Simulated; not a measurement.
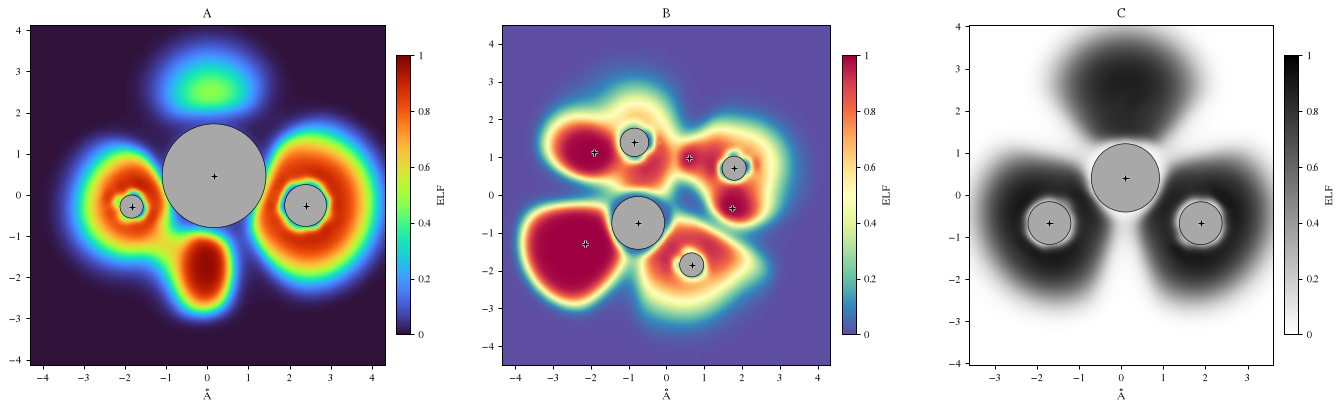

The electron localisation function of 3 systems, each on a plane through atoms (crosses mark nuclei in the plane; grey discs cover the cores).

Level of theory: RKS PBE0-D4/def2-TZVPP.

System 1: AlBrCl3H, the plane of atoms Cl2, Al1 and Cl4. The reactant side of a reaction path; geometry: PBE0-D4/def2-TZVP.

```xyz
6

Al   -0.1473    0.5868   -0.5194
Cl    1.8447    0.0800   -0.9466
Cl   -1.6352   -0.0808   -1.8223
Cl   -0.5085    2.3258    0.5769
H     0.8953   -1.6759    1.2606
Br   -0.4490   -1.2359    1.4507
```

System 2: Cl3H3OZr, the plane of atoms O2, Zr1 and Cl4. A transition-state structure; geometry: PBE0-D4/def2-TZVP; core potentials replace the inner electrons of Zr.

```xyz
8

Zr   -0.3095    0.1879   -0.5731
O     1.2189   -0.1504    0.8828
Cl    0.3284   -1.7384   -1.7383
Cl   -2.6308    0.1003   -0.8426
Cl    0.3859    2.1557   -1.5838
H     0.1742    0.0610    1.4417
H    -0.8243    0.3723    1.3573
H     1.6571   -0.9885    1.0562
```

System 3: H5NSi···CH3···NH4, the plane of atoms H3, Si1 and N7. A transition-state structure; geometry: PBE0-D4/def2-TZVP.

```xyz
16

Si   -0.6103    0.1970   -0.9868
C     1.3954   -0.5094   -0.8523
H    -0.9890    0.3030   -2.4386
H     0.0461    1.5832   -0.8382
H    -0.9684   -1.2877   -0.7831
H    -0.4838    0.1999    1.5223
N    -1.7908    0.6385    0.2984
H     0.8683   -0.2963    0.5408
N     0.4991   -0.1440    1.6938
H     1.6465   -1.5554   -0.6417
H     1.2503   -0.4788   -1.9441
H     2.2507    0.1528   -0.6743
H    -2.6094    0.0467    0.3732
H    -2.0556    1.6151    0.3430
H     0.4985   -1.0159    2.2087
H     1.0523    0.5515    2.1791
```

### Match each panel to its system.

Panel A is system 2, Cl3H3OZr: the plane holds Zr, O and Cl. Zr–O (2.14 Å): the ELF peaks at about 0.85 in the valence shell of O, 0.6 Å from its nucleus, and drops to about 0.20 between the two atoms. Panel B is system 3, H5NSi···CH3···NH4: the plane holds Si, C, H and N. C2···H8 (1.50 Å): the ELF climbs to about 0.95 towards the hydrogen, whose own shell it is. Panel C is system 1, AlBrCl3H: the plane holds Al and Cl. Al–Cl (2.09 Å): the ELF peaks at about 0.85 in the valence shell of Cl, 0.9 Å from its nucleus, and is about 0.80 at the midpoint.

Run times: 3 timed runs behind this (PBE0-D4/def2-TZVPP; inputs of 6 to 16 atoms) needed 1.9 to 5.5 s of wall time each, on 8 threads of Arm Neoverse V1 or Arm Neoverse V2. Launch command: `dft run in.yaml --threads 8 --pin off --events-out ev --progress --plain --max-ram 19148MiB`. The hosts were shared, so the times are rough. The program was a development build.
